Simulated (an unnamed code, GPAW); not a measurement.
## Screening of a field by OH/Ti(0001)

How does OH/Ti(0001) screen a perpendicular field?

Main program and level: GPAW 26.7.0 and the unnamed code; unnamed-code plane waves; slab in vacuum with a dipole correction, relaxation; PAW set soft_1, in the first sound run; inputs show where later runs differ.

## (1) The structure

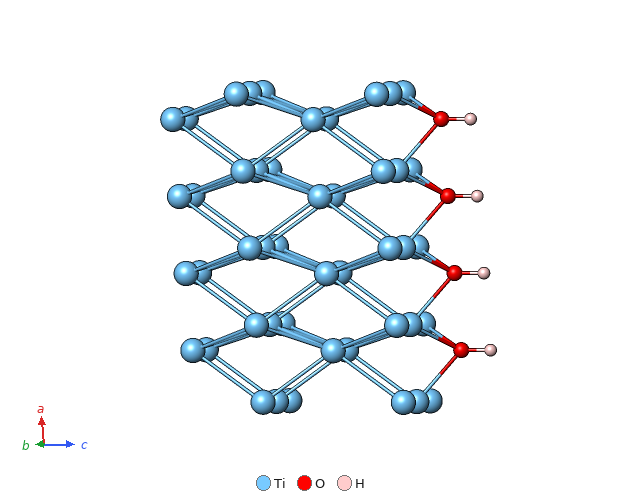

The cell as given, from the side, with the c axis across the page (titanium blue, oxygen red, hydrogen pink). 2×1×1 cells are drawn. Bonds to atoms that aren't drawn are left out. Some periodic images of atoms are drawn too.

The cell holds 20 atoms: 16 Ti, 2 O and 2 H. Its edges and angles: a = 5.900 Å, b = 5.900 Å, c = 25.492 Å, α = 90.0°, β = 90.0°, γ = 60.0°. Vacuum lies along c.

## (2) Relaxing the atoms

Forces are removed first; all later runs use this geometry. The lowest 8 atoms are held at bulk positions and keep their forces.

input.yaml

```yaml
crystal:
  lattice:
    - [5.9, 0.0, 0.0]
    - [2.95, 5.1095498823, 0.0]
    - [0.0, 0.0, 25.492418989]
  atoms:
    - { symbol: Ti, position: [0.3333333334, 0.3333333334, 0.3138187868] }
    - { symbol: Ti, position: [0.0, 0.0, 0.4057010049] }
    - { symbol: Ti, position: [0.3333333334, 0.3333333334, 0.4975832229] }
    - { symbol: Ti, position: [0.0, 0.0, 0.5894654409] }
    - { symbol: Ti, position: [0.3333333334, 0.8333333333, 0.3138187868] }
    - { symbol: Ti, position: [0.0, 0.5, 0.4057010049] }
    - { symbol: Ti, position: [0.3333333334, 0.8333333333, 0.4975832229] }
    - { symbol: Ti, position: [0.0, 0.5, 0.5894654409] }
    - { symbol: Ti, position: [0.8333333334, 0.3333333334, 0.3138187868] }
    - { symbol: Ti, position: [0.5, 0.0, 0.4057010049] }
    - { symbol: Ti, position: [0.8333333334, 0.3333333334, 0.4975832229] }
    - { symbol: Ti, position: [0.5, 0.0, 0.5894654409] }
    - { symbol: Ti, position: [0.8333333334, 0.8333333333, 0.3138187868] }
    - { symbol: Ti, position: [0.5, 0.5, 0.4057010049] }
    - { symbol: Ti, position: [0.8333333334, 0.8333333333, 0.4975832229] }
    - { symbol: Ti, position: [0.5, 0.5, 0.5894654409] }
    - { symbol: O, position: [0.3333333333, 0.3333333333, 0.6477384118] }
    - { symbol: O, position: [0.8333333333, 0.3333333333, 0.6477384118] }
    - { symbol: H, position: [0.3333333333, 0.3333333333, 0.6861812132] }
    - { symbol: H, position: [0.8333333333, 0.3333333333, 0.6861812132] }
kpoints:
  mp_grid: { grid: [6, 6, 1] }
hamiltonian:
  xc: pbe
  pseudopotentials: { kind: paw, paw: { folder: soft_1 } }
scf:
  occupations: { method: fermi_dirac, width: 0.1 }
efield:
  axis: 3
  dipole_correction: true
  ramp_width: 0.05
relax:
  f_tol: 0.02
  max_steps: 60
  constraints: [{ sites: [0, 1, 4, 5, 8, 9, 12, 13] }]
output:
  write_potential: true
  write_density: true
  volumetric_format: npy
```

Command:

```
$ dft run input.yaml --threads 4 --pin off --max-ram 8192MiB --backend cpu --events-out ev --progress --plain --runs-dir out
```

Numbers of over 12 decimals in the logs are rounded to 6 here.

What it wrote:

```text
Engine: dft, aarch64-unknown-linux-gnu
Pseudopotentials: kind: paw
Pseudopotential: Ti, paw, valence charge 12, recommended cutoff 420 eV (normal), soft_1/Ti.paw
Pseudopotential: O, paw, valence charge 6, recommended cutoff 420 eV (normal), soft_1/O.paw
Pseudopotential: H, paw, valence charge 1, recommended cutoff 420 eV (normal), soft_1/H.paw
Functional definition: PBE
  parameter kappa = 0.804
  parameter beta = 0.066725
  exchange = pbe_x(kappa = kappa, mu = beta*pi^2/3)
  correlation = pbe_c(beta = beta)
Crystal: 20 atoms, lattice volume = 768.503 Å³
Basis set: ecut = 420 eV, 14893 PW (Γ), exchange–correlation on 80×80×360 points (8 copies of the dense FFT grid, shifted against one another)
Bands: 124, of which v1, the nominal top of the filled ones, is band 103 counted from 1 (102 counted from 0)
Symmetry: 4 space group operations
Space group: Pm (ITA 6), of the structure as read, at distance tolerance 9.2e-5 Å
k-points: 13 of 36 (time reversal used)
Non-local potential: Ti, projectors of the file, l = 0: 3, l = 1: 2, l = 2: 3, l = 3: 1
Non-local potential: O, projectors of the file, l = 0: 2, l = 1: 2, l = 2: 1
Non-local potential: H, projectors of the file, l = 0: 2, l = 1: 1
PAW form: soft (Blöchl's): semilocal exchange-correlation on the pseudo side does not see the compensation charge
PAW one-centre angular grid: Ti, 590 points (default); XC on 64 Gauss nodes
PAW one-centre angular grid: O, 110 points (default); XC on 64 Gauss nodes
PAW one-centre angular grid: H, 110 points (default); XC on 64 Gauss nodes
Initial density: superposition of atomic densities (neutral atoms: chi_scale 0, normalization atom)
Initial wavefunctions: pseudopotential atomic-orbital guess
Functional: x = pbe(κ = 0.804, μ = 0.219515), c = pbe(β = 0.066725)
SCF iter   1: F=—  HF=-41173.386108 eV  |F-HF|=—  |Δ(HF+E_count)|=         —  Δρ=6.51e-2  dr2=2.59e2  ethr=3.10e-3  p=0.000 e·Å  D=1.51e-7 V/Å  ΔV_dip=-0.00 eV  dr2_dipole=4.58e0  V_vac-E_F(+/−)=7.86/7.86 eV  ⟨swp⟩=8.8  Hψ=6974  notcnv=0
efield: sawtooth ramp at fractional position 0.9750 (placed from the atoms, in the widest stretch of the axis that holds none; the zero of the levels goes with the place), width 0.0500; the density the first Hamiltonian is built on has a dipole p = 0.000 e·Å; the dipole correction subtracts the counter field D = 1.51e-7 V/Å, which shifts the + side's vacuum level by -0.00 eV against the − side's; the planar-averaged density in the ramp window peaks in size at 3.3e-6 e/Å³
preconditioner: auto → LDOS  [metal: Δε(μ)=0.005 eV  Ē_g=3.453 eV  σ=0.100 eV  W_gap=0.01  n_scr=136 (ndim 8)  ℏωp=11.5 eV  f_vac=0.522  D(μ)=22.78/eV (n_scr^D=150)  β→1.0]
SCF iter   2: F=—  HF=-41183.829010 eV  |F-HF|=—  |Δ(HF+E_count)|=    1.04e1  Δρ=8.43e-2  dr2=8.64e2  ethr=3.10e-3  p=0.802 e·Å  D=1.89e-1 V/Å  ΔV_dip=-4.81 eV  dr2_dipole=3.41e2  V_vac-E_F(+/−)=-2.34/2.48 eV  ⟨swp⟩=23.8  Hψ=20808  notcnv=0  recentre
SCF iter   3: F=—  HF=-41161.348009 eV  |F-HF|=—  |Δ(HF+E_count)|=    2.25e1  Δρ=3.05e-2  dr2=7.36e1  ethr=3.10e-3  p=0.116 e·Å  D=2.72e-2 V/Å  ΔV_dip=-0.69 eV  dr2_dipole=6.90e-1  V_vac-E_F(+/−)=5.91/6.57 eV  ⟨swp⟩=15.5  Hψ=9941  notcnv=0
SCF iter   4: F=—  HF=-41158.989426 eV  |F-HF|=—  |Δ(HF+E_count)|=    2.36e0  Δρ=1.51e-2  dr2=1.31e1  ethr=3.10e-3  p=-0.745 e·Å  D=-1.75e-1 V/Å  ΔV_dip=4.47 eV  dr2_dipole=8.81e0  V_vac-E_F(+/−)=8.74/4.32 eV  ⟨swp⟩=8.0  Hψ=3657  notcnv=2
SCF iter   5: F=—  HF=-41158.810972 eV  |F-HF|=—  |Δ(HF+E_count)|=   1.78e-1  Δρ=4.38e-3  dr2=3.03e0  ethr=3.10e-3  p=-0.821 e·Å  D=-1.93e-1 V/Å  ΔV_dip=4.93 eV  dr2_dipole=3.54e0  V_vac-E_F(+/−)=9.60/4.73 eV  ⟨swp⟩=2.6  Hψ=2561  notcnv=0
SCF iter   6: F=—  HF=-41158.938595 eV  |F-HF|=—  |Δ(HF+E_count)|=   1.28e-1  Δρ=3.08e-3  dr2=2.38e0  ethr=1.47e-3  p=-0.908 e·Å  D=-2.14e-1 V/Å  ΔV_dip=5.45 eV  dr2_dipole=1.14e0  V_vac-E_F(+/−)=10.19/4.82 eV  ⟨swp⟩=4.5  Hψ=1990  notcnv=0
SCF iter   7: F=—  HF=-41158.564944 eV  |F-HF|=—  |Δ(HF+E_count)|=   3.74e-1  Δρ=3.10e-3  dr2=1.20e0  ethr=1.16e-3  p=-0.691 e·Å  D=-1.63e-1 V/Å  ΔV_dip=4.15 eV  dr2_dipole=1.67e0  V_vac-E_F(+/−)=8.60/4.52 eV  ⟨swp⟩=2.6  Hψ=2235  notcnv=0
SCF iter   8: F=—  HF=-41158.361202 eV  |F-HF|=—  |Δ(HF+E_count)|=   2.04e-1  Δρ=3.83e-3  dr2=1.76e0  ethr=5.84e-4  p=-0.468 e·Å  D=-1.10e-1 V/Å  ΔV_dip=2.81 eV  dr2_dipole=2.32e-2  V_vac-E_F(+/−)=7.28/4.54 eV  ⟨swp⟩=4.6  Hψ=2737  notcnv=0
SCF iter   9: F=—  HF=-41158.315469 eV  |F-HF|=—  |Δ(HF+E_count)|=   4.57e-2  Δρ=1.70e-3  dr2=4.71e-1  ethr=5.84e-4  p=-0.431 e·Å  D=-1.02e-1 V/Å  ΔV_dip=2.59 eV  dr2_dipole=6.02e-1  V_vac-E_F(+/−)=7.06/4.52 eV  ⟨swp⟩=1.7  Hψ=1736  notcnv=0
SCF iter  10: F=—  HF=-41158.013193 eV  |F-HF|=—  |Δ(HF+E_count)|=   3.02e-1  Δρ=1.89e-3  dr2=3.15e-1  ethr=2.29e-4  p=0.170 e·Å  D=3.99e-2 V/Å  ΔV_dip=-1.02 eV  dr2_dipole=3.77e-2  V_vac-E_F(+/−)=3.37/4.41 eV  ⟨swp⟩=4.2  Hψ=2519  notcnv=0
SCF iter  11: F=—  HF=-41158.000017 eV  |F-HF|=—  |Δ(HF+E_count)|=   1.32e-2  Δρ=4.60e-4  dr2=2.10e-2  ethr=1.53e-4  p=0.356 e·Å  D=8.37e-2 V/Å  ΔV_dip=-2.13 eV  dr2_dipole=9.68e-3  V_vac-E_F(+/−)=2.29/4.43 eV  ⟨swp⟩=2.5  Hψ=2106  notcnv=0
SCF iter  12: F=—  HF=-41158.000547 eV  |F-HF|=—  |Δ(HF+E_count)|=   5.30e-4  Δρ=2.56e-4  dr2=2.36e-3  ethr=1.02e-5  p=0.368 e·Å  D=8.68e-2 V/Å  ΔV_dip=-2.21 eV  dr2_dipole=9.71e-4  V_vac-E_F(+/−)=2.22/4.43 eV  ⟨swp⟩=3.5  Hψ=2422  notcnv=0
SCF iter  13: F=—  HF=-41158.001136 eV  |F-HF|=—  |Δ(HF+E_count)|=   5.89e-4  Δρ=1.08e-4  dr2=2.30e-4  ethr=1.15e-6  p=0.377 e·Å  D=8.87e-2 V/Å  ΔV_dip=-2.26 eV  dr2_dipole=1.75e-5  V_vac-E_F(+/−)=2.16/4.42 eV  ⟨swp⟩=5.1  Hψ=2664  notcnv=0
SCF iter  14: F=—  HF=-41158.001177 eV  |F-HF|=—  |Δ(HF+E_count)|=   4.10e-5  Δρ=5.13e-5  dr2=1.17e-4  ethr=1.12e-7  p=0.376 e·Å  D=8.85e-2 V/Å  ΔV_dip=-2.26 eV  dr2_dipole=6.68e-5  V_vac-E_F(+/−)=2.15/4.41 eV  ⟨swp⟩=4.4  Hψ=3026  notcnv=0
SCF iter  15: F=-41158.001175 eV  HF=-41158.001176 eV  |F-HF|=8.51e-7  |Δ(HF+E_count)|=   4.68e-7  Δρ=1.59e-5  dr2=5.70e-6  ethr=4.85e-9  p=0.374 e·Å  D=8.81e-2 V/Å  ΔV_dip=-2.25 eV  dr2_dipole=4.46e-8  V_vac-E_F(+/−)=2.16/4.41 eV  ⟨swp⟩=29.8  Hψ=27845  notcnv=0
SCF 1 converged in 15 iterations: F = -41158.001175 eV  dr2 = 5.70e-6
  Residual-converged pass: ⟨swp⟩=2.0  Hψ=1683  notcnv=0  max |occ|·‖R‖ = 7.1e-9 eV (tolerance 1.0e-8 eV)  dr2=5.70e-6  dr2_onsite=1.12e-7  max |Δocc| = 5.2e-11
  greatest PAW one-centre occupation: 0.999 electrons in one spin orbital (limit 2), on the Ti atom at site 14 (counted from 0), in its partial waves of l = 0
[...]
SCF 3 converged in 7 iterations: F = -41158.696091 eV  dr2 = 3.02e-6
relax step   3: F+E_penalty+E_count = -41158.69609064 eV  Δ(F+E_penalty+E_count) = -1.050e-1 eV  max|allowed force component| = 1.150e-1 eV/Å  Δτ_max = 0.1458 Å  (7 SCF iters, dr2 threshold 1.87e-5 eV, accepted)
[...]
relax step   4: F+E_penalty+E_count = -41158.70668051 eV  Δ(F+E_penalty+E_count) = -1.059e-2 eV  max|allowed force component| = 8.575e-2 eV/Å  Δτ_max = 0.0699 Å  (6 SCF iters, dr2 threshold 8.27e-7 eV, accepted)
[...]
relax step   5: F+E_penalty+E_count = -41158.70977696 eV  Δ(F+E_penalty+E_count) = -3.096e-3 eV  max|allowed force component| = 7.429e-2 eV/Å  Δτ_max = 0.0457 Å  (6 SCF iters, dr2 threshold 4.60e-7 eV, accepted)
[...]
relax step   6: F+E_penalty+E_count = -41158.71015187 eV  Δ(F+E_penalty+E_count) = -3.749e-4 eV  max|allowed force component| = 8.514e-3 eV/Å  Δτ_max = 0.0176 Å  (4 SCF iters, dr2 threshold 3.07e-6 eV, accepted)
iter 1 solved again at ethr=7.74e-10 eV; its pass at ethr=3.10e-3 eV (dr2=1.60e-6 eV) is discarded
SCF iter   1: F=—  HF=-41158.710085 eV  |F-HF|=—  |Δ(HF+E_count)|=         —  Δρ=1.34e-5  dr2=1.60e-6  ethr=7.74e-10  p=0.363 e·Å  D=8.55e-2 V/Å  ΔV_dip=-2.18 eV  dr2_dipole=1.70e-8  V_vac-E_F(+/−)=2.24/4.42 eV  ⟨swp⟩=1.0  Hψ=3822  notcnv=0
efield: sawtooth ramp at fractional position 0.9750 (handed on by an earlier solve), width 0.0500; the density the first Hamiltonian is built on has a dipole p = 0.363 e·Å; the dipole correction subtracts the counter field D = 8.55e-2 V/Å, which shifts the + side's vacuum level by -2.18 eV against the − side's; the planar-averaged density in the ramp window peaks in size at 4.5e-6 e/Å³
preconditioner: auto → LDOS  [metal: Δε(μ)=0.012 eV  Ē_g=3.067 eV  σ=0.100 eV  W_gap=0.03  n_scr=136 (ndim 8)  ℏωp=11.5 eV  f_vac=0.545  D(μ)=28.46/eV (n_scr^D=242)  β→1.0]
SCF iter   2: F=—  HF=-41158.710153 eV  |F-HF|=—  |Δ(HF+E_count)|=   6.79e-5  Δρ=1.04e-5  dr2=1.01e-6  ethr=7.74e-10  p=0.363 e·Å  D=8.55e-2 V/Å  ΔV_dip=-2.18 eV  dr2_dipole=4.48e-9  V_vac-E_F(+/−)=2.24/4.42 eV  ⟨swp⟩=2.9  Hψ=3020  notcnv=0
SCF iter   3: F=-41158.710153 eV  HF=-41158.710153 eV  |F-HF|=2.08e-8  |Δ(HF+E_count)|=   1.38e-7  Δρ=2.55e-6  dr2=9.15e-8  ethr=4.85e-11  p=0.363 e·Å  D=8.55e-2 V/Å  ΔV_dip=-2.18 eV  dr2_dipole=8.26e-11  V_vac-E_F(+/−)=2.24/4.42 eV  ⟨swp⟩=9.8  Hψ=12368  notcnv=0
SCF 7 converged in 3 iterations: F = -41158.710153 eV  dr2 = 9.15e-8
relax step   7: F+E_penalty+E_count = -41158.71015264 eV  Δ(F+E_penalty+E_count) = -7.644e-7 eV  max|allowed force component| = 8.778e-3 eV/Å  Δτ_max = 0.0000 Å  (3 SCF iters, accepted)
NSCF: frozen V_eff on 13 k-points
the band table was solved once a step of the walk had ended and its energy, with any forces and stress, was formed, with the checks that follow a solve (6866 applications of the Hamiltonian). They found nothing against the state; the energy, forces and stress were not computed again (output.eigenvalues in the input reference)
WARN: The output density's exchange-correlation potential varies sharply where the density is thin. Do not read a vacuum level from v_tot or v_xc, or from such a field of the output density. On a cell that repeats whose density bears no net charge and no dipole along the vacuum's axis use v_es (v_loc + v_h of the components); under efield.dipole_correction with no amplitude use v_es + v_field, which holds any externa [...]
SCF converged after 3 iterations
Free energy (F): -41158.710153 eV
Harris-Foulkes:  -41158.710153 eV  (|F-HF|=2.08e-8)
Internal energy: -41157.780301 eV  (E = F + TS)
E sigma→0 (E₀):  -41158.245227 eV
Entropy (-TS):   -0.929852 eV (-46.493 meV/atom)
Fermi energy:    3.135066 eV
Dipole field:    D = 0.085547 V/Å  (p = 0.363321 e·Å, saw-weighted, corrected)
Work function:   Φ+ = 2.2383 eV   Φ− = 4.4191 eV
Levels:          The Fermi level and band energies are counted from a zero that moves with the ramp; work functions are not
--- Per-component energies (eV) ---
  E_band       = -4612.334576
  E_kinetic    = 4850.828421
  E_local      = -220686.983223  (includes V_loc(G=0)·N_el)
  E_nonlocal   = 1076.504429
  E_hartree    = 107760.301906
  E_xc         = -2009.493225
  E_vxc        = -2519.319718  (∫ρ·V_xc dr)
  E_paw        = -17001.507037  (= ΣΔE_a)
  E_vpaw       = -2869.883393  (= ΣTr[D̂ρ^β])
  E_aug_tail   = -0.001759  (compensation charges beyond the density's cutoff)
  E_efield     = 0.015541  (sawtooth field / dipole correction)
  E_vefield    = 15.930420  (∫n·V_field dr)
  E_ewald      = 84852.554646
  E_smearing   = -0.929852  (= −TS)
  E_closure    = 0.000000  (closes the sum)
  Σ components = -41158.710153   (vs F -41158.710153, Δ=0.00e0)
--- Forces (eV/Å), atoms counted from 1 ---
  atom   1  Ti     0.00000000    -0.02305985     0.60308461
  atom   2  Ti     0.00000000     0.06233337    -0.68506134
  atom   3  Ti     0.00000000    -0.00250172    -0.00064129
  atom   4  Ti     0.00000000    -0.00138597    -0.00473451
  atom   5  Ti     0.00000000     0.02198331     0.57834934
  atom   6  Ti     0.00000000    -0.05782271    -0.49552768
  atom   7  Ti     0.00000000     0.00109921    -0.00211349
  atom   8  Ti     0.00000000    -0.00566247     0.00464615
  atom   9  Ti     0.00000000    -0.02305985     0.60308461
  atom  10  Ti     0.00000000     0.06233337    -0.68506134
  atom  11  Ti     0.00000000    -0.00250172    -0.00064129
  atom  12  Ti     0.00000000    -0.00138597    -0.00473451
  atom  13  Ti     0.00000000     0.02198331     0.57834934
  atom  14  Ti     0.00000000    -0.05782271    -0.49552768
  atom  15  Ti     0.00000000     0.00109921    -0.00211349
  atom  16  Ti     0.00000000    -0.00566247     0.00464615
  atom  17  O      0.00000000     0.00877758     0.00814940
  atom  18  O      0.00000000     0.00877758     0.00814940
  atom  19  H      0.00000000    -0.00365292    -0.00616920
  atom  20  H      0.00000000    -0.00365292    -0.00616920
  max |Σ_I F_I| component: 2.16e-4 eV/Å
--- Band table (eV; the first three rows and the last of 13) ---
  k-point 0: bands = [... 99 lower, 3.2920, 3.3562, 3.3673, 3.5417, 3.5921, 3.6273, 3.7468, 3.7920, ... 17 higher]
  k-point 1: bands = [... 99 lower, 3.2544, 3.2851, 3.2989, 3.3581, 3.4784, 3.5660, 3.6201, 3.6319, ... 17 higher]
  k-point 2: bands = [... 99 lower, 2.9653, 3.0850, 3.1100, 3.1608, 3.1735, 3.2567, 3.3033, 3.3136, ... 17 higher]
  k-point 12: bands = [... 99 lower, 2.7843, 2.7951, 2.9369, 3.0085, 3.0511, 3.0862, 3.1143, 3.2236, ... 17 higher]
--- Relaxed structure (7 steps of the walk, 7 accepted, 0 SCFs on fresh bases) ---
  F+E_penalty+E_count = -41158.71015264 eV   max|allowed force component| = 8.778e-3 eV/Å
  atoms:
    - { symbol: Ti, position: [0.333333, 0.3333333334, 0.313819] }
    - { symbol: Ti, position: [9.714451464823883e-18, 0.0, 0.4057010049] }
    - { symbol: Ti, position: [0.328886, 0.342228, 0.501172] }
    - { symbol: Ti, position: [0.00176835, -0.0035367, 0.583801] }
    - { symbol: Ti, position: [0.333333, 0.8333333333, 0.313819] }
    - { symbol: Ti, position: [0.0, 0.5, 0.4057010049] }
    - { symbol: Ti, position: [0.335506, 0.828988, 0.498000] }
    - { symbol: Ti, position: [-0.0072185, 0.514437, 0.591211] }
    - { symbol: Ti, position: [0.8333333333, 0.3333333334, 0.313819] }
    - { symbol: Ti, position: [0.5, 0.0, 0.4057010049] }
    - { symbol: Ti, position: [0.828886, 0.342228, 0.501172] }
    - { symbol: Ti, position: [0.501768, -0.0035367, 0.583801] }
    - { symbol: Ti, position: [0.833333, 0.8333333333, 0.313819] }
    - { symbol: Ti, position: [0.500000, 0.5, 0.4057010049] }
    - { symbol: Ti, position: [0.835506, 0.828988, 0.498000] }
    - { symbol: Ti, position: [0.492781, 0.514437, 0.591211] }
    - { symbol: O, position: [0.347853, 0.304295, 0.636891] }
    - { symbol: O, position: [0.847853, 0.304295, 0.636891] }
    - { symbol: H, position: [0.361594, 0.276813, 0.674678] }
    - { symbol: H, position: [0.861594, 0.276813, 0.674678] }
```

Wall time 4.9 min (4 threads of Arm Neoverse V1, shared host); peak memory 2.4 GiB.

This run has no spin polarisation, although Ti can carry a moment.

The steps of the relaxation:

```csv
step,energy less that of the first step (eV),largest force component (eV/Å)
1,0.0000,1.2662
2,-0.5899,0.5475
3,-0.6949,0.1150
4,-0.7055,0.0858
5,-0.7086,0.0743
6,-0.7090,0.0085
7,-0.7090,0.0088
```

Forces are held to the 4 operations that the run works with; a distortion that breaks them can't arise in this run.

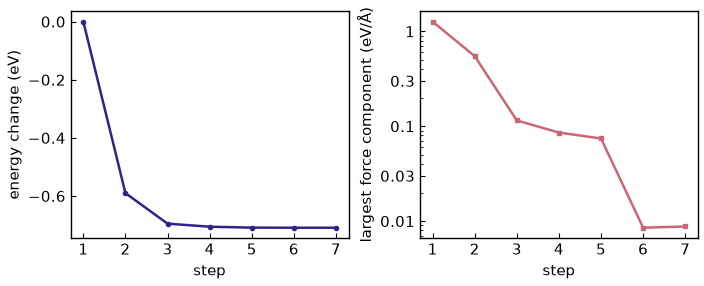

Energy and largest force along the relaxation.

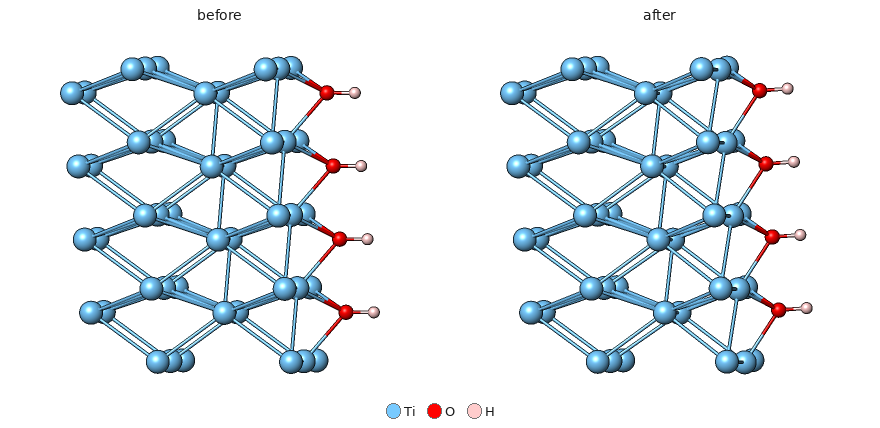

Before and after, at one scale. Bonds to atoms that aren't drawn are left out.

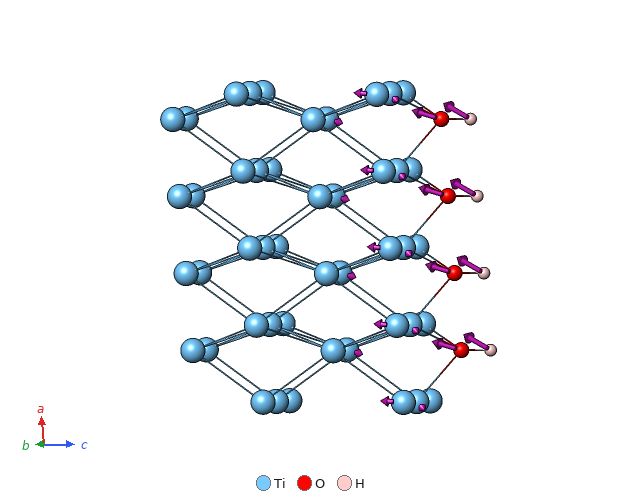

Displacements in the relaxation, exaggerated; the longest in the cell stands for 0.41 Å. Bonds to atoms that aren't drawn are left out. 2×1×1 cells are drawn. Some periodic images of atoms are drawn too.

The atoms that moved most (Å):

```csv
atom,dx,dy,dz,length
H19,0.000,-0.289,-0.293,0.412
H20,0.000,-0.289,-0.293,0.412
O17,0.000,-0.148,-0.277,0.314
O18,0.000,-0.148,-0.277,0.314
Ti4,0.000,-0.018,-0.144,0.146
Ti12,0.000,-0.018,-0.144,0.146
Ti11,0.000,0.045,0.091,0.102
Ti3,0.000,0.045,0.091,0.102
```

Final coordinates:

```cif
data_structure
_symmetry_space_group_name_H-M 'P 1'
_symmetry_Int_Tables_number 1
_cell_length_a 5.9000
_cell_length_b 5.9000
_cell_length_c 25.4924
_cell_angle_alpha 90.000
_cell_angle_beta 90.000
_cell_angle_gamma 60.000
_cell_volume 768.50
loop_
_atom_site_label
_atom_site_type_symbol
_atom_site_fract_x
_atom_site_fract_y
_atom_site_fract_z
_atom_site_occupancy
Ti1 Ti 0.33333 0.33333 0.31382 1
Ti2 Ti 0.00000 0.00000 0.40570 1
Ti3 Ti 0.32889 0.34223 0.50117 1
Ti4 Ti 0.00177 0.99646 0.58380 1
Ti5 Ti 0.33333 0.83333 0.31382 1
Ti6 Ti 0.00000 0.50000 0.40570 1
Ti7 Ti 0.33551 0.82899 0.49800 1
Ti8 Ti 0.99278 0.51444 0.59121 1
Ti9 Ti 0.83333 0.33333 0.31382 1
Ti10 Ti 0.50000 0.00000 0.40570 1
Ti11 Ti 0.82889 0.34223 0.50117 1
Ti12 Ti 0.50177 0.99646 0.58380 1
Ti13 Ti 0.83333 0.83333 0.31382 1
Ti14 Ti 0.50000 0.50000 0.40570 1
Ti15 Ti 0.83551 0.82899 0.49800 1
Ti16 Ti 0.49278 0.51444 0.59121 1
O17 O 0.34785 0.30429 0.63689 1
O18 O 0.84785 0.30429 0.63689 1
H19 H 0.36159 0.27681 0.67468 1
H20 H 0.86159 0.27681 0.67468 1
```

This step gave:

| Item | Value |
| --- | --- |
| free energy | -41158.7102 eV |
| smearing term TS | 0.9299 eV |
| symmetry operations | 4 |
| upper work function | 2.238 eV |
| lower work function | 4.419 eV |
| dipole along the normal | 0.3633 e·Å |
| dipole field | 0.08555 V/Å |
| vacuum level above | 5.373 eV |
| vacuum level below | 7.554 eV |

(Part 1 of 3 ends here.)

[Logs are printed without paths, hosts, clocks, repeated set-up lines and the standing remarks that a program may print on its own settings, such as how far it seeks lower states.]

[Hosts, paths, dates, database ids (printed as entryN), source tags and the programs' standing remarks are cut or masked in the printed files.]
